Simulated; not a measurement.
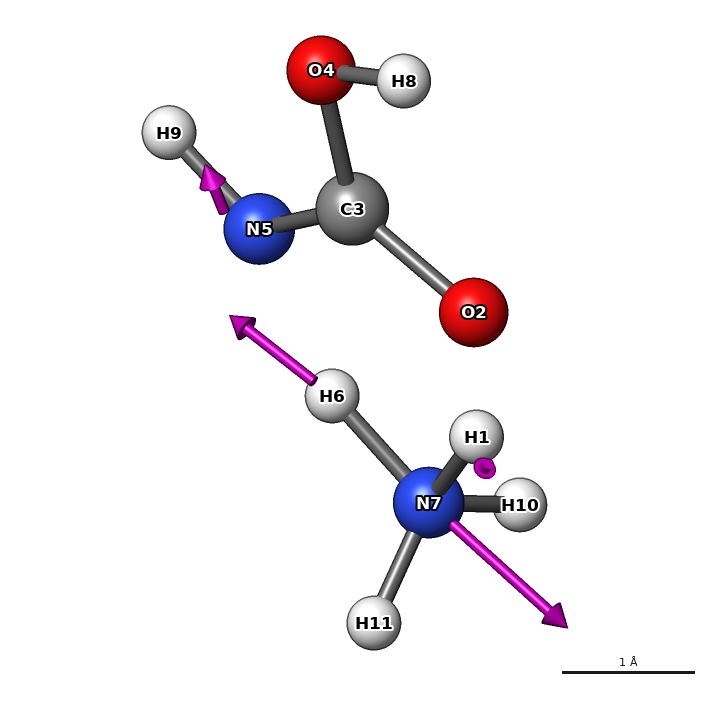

Arrows show the forces on the atoms, 2 Å of arrow for 1 eV/Å; forces under a tenth of the largest aren't drawn. Level of theory: PBE0-D4/def2-SVP.

> On which atom is the force largest, and how large is it?

On N7: 0.62 eV/Å.

> Which bond do the forces act along most?

H6–N7, now 1.103 Å: the forces push its atoms apart, so a first step downhill lengthens it.

List the force components in the frame of the picture (x right, y up, z towards the viewer), in eV/Å.

| atom | Fx | Fy | Fz |
| --- | --- | --- | --- |
| H1 | −0.04 | −0.04 | −0.09 |
| O2 | 0.01 | −0.01 | −0.01 |
| C3 | 0.00 | 0.01 | 0.02 |
| O4 | −0.01 | 0.01 | 0.00 |
| N5 | −0.07 | 0.18 | 0.10 |
| H6 | −0.32 | 0.25 | −0.15 |
| N7 | 0.44 | −0.40 | 0.15 |
| H8 | 0.00 | 0.00 | 0.00 |
| H9 | −0.01 | 0.01 | 0.00 |
| H10 | 0.00 | 0.00 | 0.00 |
| H11 | 0.00 | 0.00 | 0.00 |

Time and hardware: the PBE0-D4/def2-SVP run behind this (11 atoms in its input) needed 59 s on 4 threads of Arm Neoverse V1. The host was shared, so the time is rough. The program was a development build.
